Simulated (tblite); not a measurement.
# VCl3F (VFCl3) at GFN2-xTB (GBSA chcl3, accuracy 3, electronic temperature 1000 K)

What is the vertical doublet–quartet gap of VCl3F (VFCl3) at GFN2-xTB (GBSA chcl3, accuracy 3, electronic temperature 1000 K)? The job is set up through an ASE script.

Program for the calculation: tblite 0.8.0.

4 further runs of the same task are left out: 4 set aside as unsound or not needed.

### Step 1. The structure to begin with

The species is VCl3F (5 atoms), meant as a doublet with charge 0. SMILES: `[F][V]([Cl])([Cl])[Cl]`. The shape comes from GFN2-xTB, which is rough for such elements, and wasn't checked as a minimum.

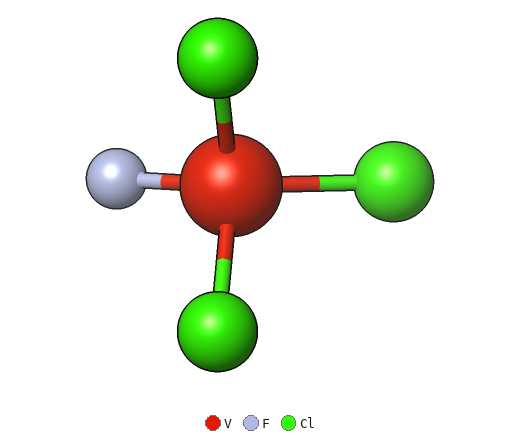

Viewed from a chosen angle; vanadium red, fluorine light blue, chlorine green.

### Step 2. A single-point energy at GFN2-xTB (GBSA chcl3, accuracy 3, electronic temperature 1000 K)

File input.xyz:

```xyz
5

V     -0.062380     0.107750     0.197530
F      0.110860    -0.190350     1.797980
Cl     1.856470     0.057550    -0.600610
Cl    -0.934080     1.608580    -0.795420
Cl    -0.970860    -1.583540    -0.599490
```

File run.py:

```python
import json
import numpy as np
from ase.io import read
from tblite.ase import TBLite
from ase.units import kcal, mol as mol_
from ase.units import Debye

atoms = read("input.xyz")
start = atoms.get_positions()

atoms.calc = TBLite(
    method="GFN2-xTB",
    multiplicity=2,
    accuracy=3,
    mixer_damping=0.8,
    electronic_temperature=1000,
    spin_polarization=1.0,
    solvation=("gbsa", "chcl3"),
)
print(f"Potential energy: {atoms.get_potential_energy() / (kcal / mol_):.6f} kcal/mol")
print(f"Dipole: {np.linalg.norm(atoms.get_dipole_moment()) / Debye:.4f} D")
print("Charges:", np.round(atoms.get_charges(), 4))
json.dump(dict(energy=atoms.get_potential_energy(), forces=atoms.get_forces().tolist(), dipole=atoms.get_dipole_moment().tolist(), charges=atoms.get_charges().tolist(),
               symbols=atoms.get_chemical_symbols(), start=start.tolist(), final=atoms.positions.tolist()), open("results.json", "w"))
```

Command:

```
$ python run.py
```

Standard output:

```text
------------------------------------------------------------
  cycle        total energy    energy error   density error
------------------------------------------------------------
      1     -19.94458090832  -1.9968056E+01   2.6570971E-01
      2     -11.90227458146   8.0423063E+00   8.8425220E-01
      3     -20.50321391162  -8.6009393E+00   1.5392139E-01
      4     -20.50289382057   3.2009105E-04   8.2580181E-02
      5     -20.51865572163  -1.5761901E-02   4.7521285E-02
      6     -20.53563078962  -1.6975068E-02   2.4064287E-02
      7     -20.53578852247  -1.5773285E-04   7.1018843E-03
      8     -20.53557422348   2.1429900E-04   7.7588048E-03
      9     -20.53588386539  -3.0964191E-04   3.6424957E-03
     10     -20.53590888031  -2.5014920E-05   7.3662045E-04
     11     -20.53591135159  -2.4712823E-06   5.2466989E-04
     12     -20.53591042413   9.2745592E-07   5.8371521E-04
     13     -20.53591239021  -1.9660767E-06   1.0529698E-04
     14     -20.53591227890   1.1131080E-07   1.7101818E-04
     15     -20.53591242814  -1.4923792E-07   1.4778575E-05
------------------------------------------------------------

 total:                                   0.018 sec
Potential energy: -12886.479604 kcal/mol
Dipole: 1.3002 D
Charges: [ 0.3837 -0.2461 -0.0386 -0.0606 -0.0385]
```

Run time: 0.74 s. Hardware: 1 thread of Intel Xeon Platinum 8259CL at 2.50GHz (Skylake/Cascade Lake), shared host.

### Step 3. The quartet

File geom.xyz:

```xyz
5

V     -0.062380     0.107750     0.197530
F      0.110860    -0.190350     1.797980
Cl     1.856470     0.057550    -0.600610
Cl    -0.934080     1.608580    -0.795420
Cl    -0.970860    -1.583540    -0.599490
```

File calc.py:

```python
# GFN2-xTB single point with ASE
import json
import numpy as np
from ase.io import read
from tblite.ase import TBLite
from ase.units import kcal, mol as mol_
from ase.units import Debye

system = read("geom.xyz")
start = system.get_positions()

system.calc = TBLite(
    method="GFN2-xTB",
    charge=0,
    multiplicity=4,
    accuracy=3,
    mixer_damping=0.8,
    electronic_temperature=1000,
    spin_polarization=1.0,
    solvation=("gbsa", "chcl3"),
)
print(f"Energy: {system.get_potential_energy() / (kcal / mol_):.6f} kcal/mol")
print(f"Dipole: {np.linalg.norm(system.get_dipole_moment()) / Debye:.4f} D")
print("Charges:", np.round(system.get_charges(), 4))
json.dump(dict(energy=system.get_potential_energy(), forces=system.get_forces().tolist(), dipole=system.get_dipole_moment().tolist(), charges=system.get_charges().tolist(),
               symbols=system.get_chemical_symbols(), start=start.tolist(), final=system.positions.tolist()), open("results.json", "w"))
```

Command:

```
$ python calc.py
```

Standard output:

```text
------------------------------------------------------------
  cycle        total energy    energy error   density error
------------------------------------------------------------
      1     -20.24122019503  -2.0264696E+01   2.6486921E-01
      2     -15.48500267105   4.7562175E+00   6.8636727E-01
      3     -20.11129537474  -4.6262927E+00   1.9211050E-01
      4     -20.35958053129  -2.4828516E-01   1.3866356E-01
      5     -20.41418492619  -5.4604395E-02   8.1195444E-02
      6     -20.41083873824   3.3461880E-03   7.2332368E-02
      7     -20.43545107466  -2.4612336E-02   5.8594891E-02
      8     -20.45323527404  -1.7784199E-02   1.9251255E-02
      9     -20.45378880970  -5.5353567E-04   1.5966059E-02
     10     -20.45385494985  -6.6140147E-05   1.5039191E-02
     11     -20.45446445461  -6.0950476E-04   4.6312008E-03
     12     -20.45442797806   3.6476555E-05   3.5618698E-03
     13     -20.45449994315  -7.1965094E-05   1.4929136E-03
     14     -20.45451059369  -1.0650540E-05   6.9892135E-04
     15     -20.45451169287  -1.0991781E-06   3.2510520E-04
     16     -20.45451177170  -7.8827735E-08   2.3295373E-04
     17     -20.45451192436  -1.5266205E-07   1.1384781E-04
     18     -20.45451198854  -6.4176138E-08   2.2493026E-05
------------------------------------------------------------

 total:                                   0.021 sec
Energy: -12835.400057 kcal/mol
Dipole: 1.3928 D
Charges: [ 0.3139 -0.2936  0.0084 -0.0371  0.0084]
```

It took 0.81 s on 1 thread of Intel Xeon Platinum 8259CL at 2.50GHz (Skylake/Cascade Lake), shared host.

### Step 4. Summary of results

Level: GFN2-xTB (GBSA chcl3, accuracy 3, electronic temperature 1000 K).

```
                                        quantity         value
                           doublet: total energy  -20.53591 Eh
                          doublet: dipole moment        1.30 D
               doublet: largest force on an atom    0.247 eV/Å
                           quartet: total energy  -20.45451 Eh
                          quartet: dipole moment        1.39 D
               quartet: largest force on an atom    2.148 eV/Å
vertical energy of the quartet above the doublet      2.215 eV
```

What this shows: At this shape the quartet lies 2.22 eV (214 kJ/mol) above the doublet. Mulliken charges (doublet) run from -0.25 on F2 to +0.38 on V1. The accuracy setting (doublet) is loose, so the last digits carry no meaning. Mulliken charges (quartet) run from -0.29 on F2 to +0.31 on V1. The accuracy setting (quartet) is loose, so the last digits carry no meaning.
